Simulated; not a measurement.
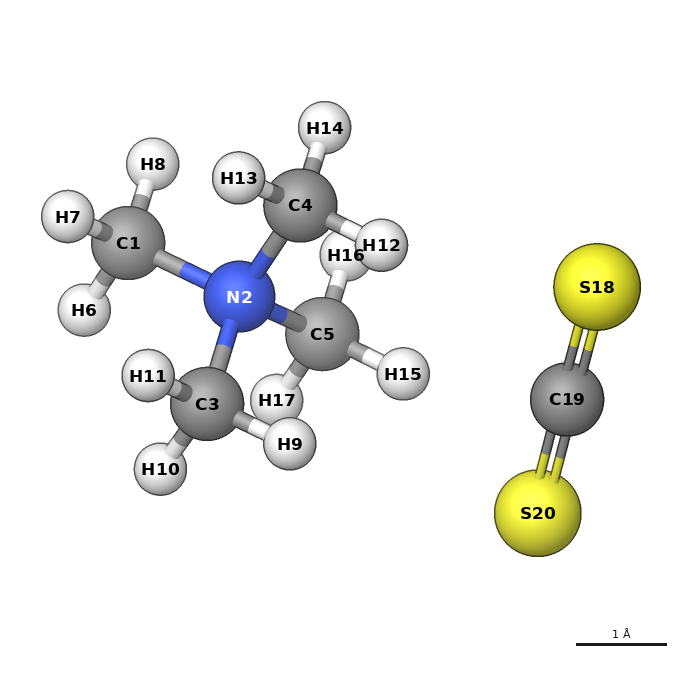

Numbered structure. State: charge +1, singlet. Computed geometry: PBE-D4/def2-SVP optimisation. No frequency run is at hand to confirm it as a minimum.

Q: How are the neighbours of atom 1 arranged?

A: C1 has 4 neighbours (N2 at 1.51, H6 at 1.10, H7 at 1.10, H8 at 1.10 Å); the arrangement is tetrahedral.

Q: Describe the coordination of atom 19.

A: C19 has 2 neighbours (S18 at 1.57, S20 at 1.58 Å); the arrangement is linear.

Q: What is the geometry at C4?

A: C4 has 4 neighbours (N2 at 1.51, H12 at 1.11, H13 at 1.11, H14 at 1.10 Å); the arrangement is tetrahedral.

Q: How are the neighbours of atom 3 arranged?

A: C3 has 4 neighbours (N2 at 1.51, H9 at 1.11, H10 at 1.10, H11 at 1.10 Å); the arrangement is tetrahedral.

Cost: the run behind this (20 atoms in its input) needed 3.1 min on one NVIDIA H100 GPU, with 4 threads (processor not recorded). The GPU was shared, so the time is rough. The program was a development build.
